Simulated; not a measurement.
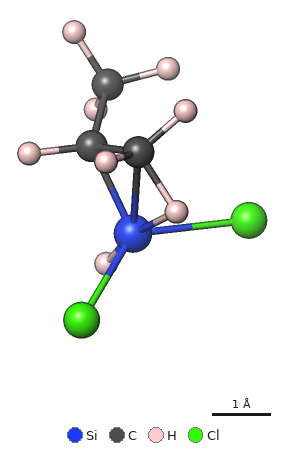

C$_{3}$H$_{8}$Cl$_{2}$Si (started from a transition state, displaced along its imaginary mode), before the relaxation. Style: ball-and-stick. Shown from a free direction.

Computed with RKS PBE0-D4/def2-TZVP.

Input file:
```yaml
crystal:
  periodic: [false, false, false]
  atoms:
    - {symbol: Si, position_ang: [0.160800, -0.529613, 1.157219]}
    - {symbol: C, position_ang: [-0.493676, -0.141533, -0.385076]}
    - {symbol: C, position_ang: [0.398824, -0.507893, -1.588741]}
    - {symbol: C, position_ang: [-0.495550, 1.237270, 0.209882]}
    - {symbol: H, position_ang: [-0.012104, 1.222942, 1.351859]}
    - {symbol: Cl, position_ang: [-1.357826, -0.499685, 2.660775]}
    - {symbol: Cl, position_ang: [2.218025, 0.038767, 1.273007]}
    - {symbol: H, position_ang: [0.417734, -1.962567, 1.238150]}
    - {symbol: H, position_ang: [-1.508339, -0.593444, -0.484001]}
    - {symbol: H, position_ang: [-0.067839, -0.431177, -2.575830]}
    - {symbol: H, position_ang: [1.307692, 0.098167, -1.599613]}
    - {symbol: H, position_ang: [0.721973, -1.548443, -1.463834]}
    - {symbol: H, position_ang: [0.198286, 1.960444, -0.250978]}
    - {symbol: H, position_ang: [-1.488001, 1.656866, 0.457381]}
basis:
  gaussian: {orbitals: def2-TZVP}
hamiltonian: {xc: pbe0, dispersion: d4}
relax: {f_tol: 0.005, max_steps: 200}
```

Where does the relaxation end?

The largest move after the best rigid fit is that of H14, 1.32 Å. Largest moves by element: H 1.32 Å, Cl 0.77 Å, Si 0.49 Å, C 0.26 Å. Near-neighbour distances that change, for instance: Si1–H5 1.772 → 3.020 Å, Si1–C4 2.110 → 2.827 Å, C4–H5 1.240 → 1.092 Å, Si1–C2 1.720 → 1.865 Å. Bonds break: Si1–H5 (1.77 → 3.02 Å). Bond angles that change, for instance: Si1–C2–C4 81.5° → 112.6°, Cl6–Si1–Cl7 129.9° → 108.6°, Cl7–Si1–H8 95.1° → 107.3°. After 16 geometry steps the energy has fallen by 218.9 kJ/mol. Largest force component: 3.3 eV/Å at the start, 0.0029 eV/Å at the end. The run took about 50 s of wall time on a shared GPU.

The structure at the end:

```xyz
14

Si    0.4069   -0.9364    1.2815
C    -0.4301   -0.1091   -0.1648
C     0.3184   -0.4231   -1.4589
C    -0.6099    1.3912    0.0405
H    -1.1742    1.6152    0.9480
Cl   -0.6755   -0.6377    2.9978
Cl    2.2861   -0.1557    1.5477
H     0.5588   -2.3966    1.1005
H    -1.4215   -0.5822   -0.2068
H    -0.2186   -0.0119   -2.3185
H     1.3175    0.0205   -1.4516
H     0.4313   -1.4982   -1.6228
H     0.3576    1.8949    0.1139
H    -1.1466    1.8290   -0.8062
```

After the run, drawn alike:

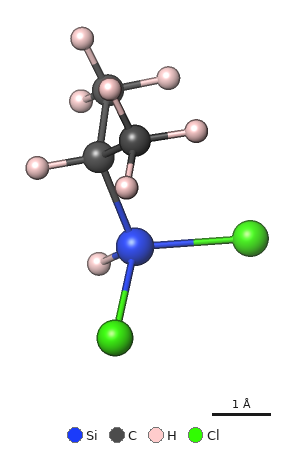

Hardware used: one NVIDIA H100 GPU, with 2 threads (processor not recorded). The GPU was shared, and the program was a development build.
